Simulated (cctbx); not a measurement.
# Bonding in the diffraction of KMgF₃

KMgF₃ in the cubic space group Pm3̄m; a = 4.022 Å. Static structure factors of the conventional cell, from a density by PBE in GPAW (a 550 eV cutoff and 5 × 5 × 5 k-points), are set against those of free spherical atoms at the same places. The cell and the atoms were relaxed with PBE first. The right panel gives the relative changes of the structure factors for X-rays and for electrons, without the weakest reflections.

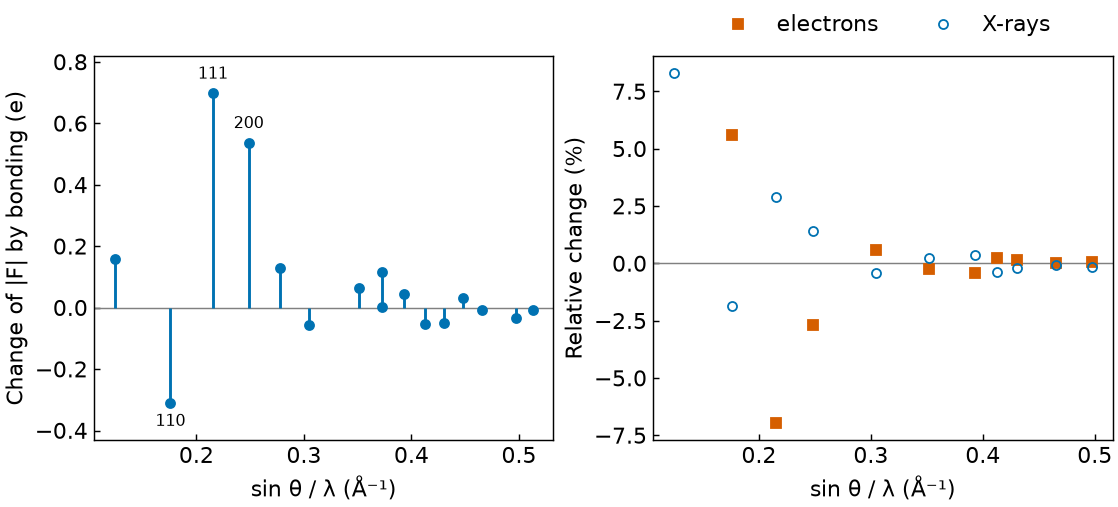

Among the reflections shown the largest change is on 111: |F| goes from 23.96 to 24.65 e, a change of +2.9 %. Past 0.35 Å⁻¹ no reflection shown changes by more than 0.12 e. The outer electrons, which bonding moves, are spread out in space, so they scatter to low angles; the compact cores rule the rest. Electrons feel the nuclei and the electrons together, and at low angles the two nearly cancel, so the same change of density weighs more: for electrons the structure factor of 111 changes by −6.9 %, for X-rays by 2.9 %.

```
reflection  d (Å)  free atoms (e)  crystal (e)  change (e)
       100  4.022            1.91         2.06       0.158
       110  2.844           16.47        16.16      −0.309
       111  2.322           23.96        24.65       0.698
       200  2.011           37.89        38.43       0.537
       210  1.799            1.53         1.66       0.130
       211  1.642           13.28        13.23      −0.055
       220  1.422           29.62        29.69       0.064
       221  1.341            1.05         1.05       0.002
```

Unless a measurement is named, the values are calculated.

Wall times in the study that this comes from, which may hold more runs than are used here (KMgF3), on shared hosts:

| program | run | level | atoms | k-mesh | cutoff | hardware | wall time |
| --- | --- | --- | --- | --- | --- | --- | --- |
| GPAW | SCF and density | PBE | 5 | 5×5×5 | 550 eV | 4 MPI ranks of Arm Neoverse N1 | 13 s |
| cctbx | structure factors | – | – | – | – | 1 thread of Arm Neoverse N1 | 0.5 s |

Each time is that of one step. Some steps read the files of earlier runs, which need not all be listed here.
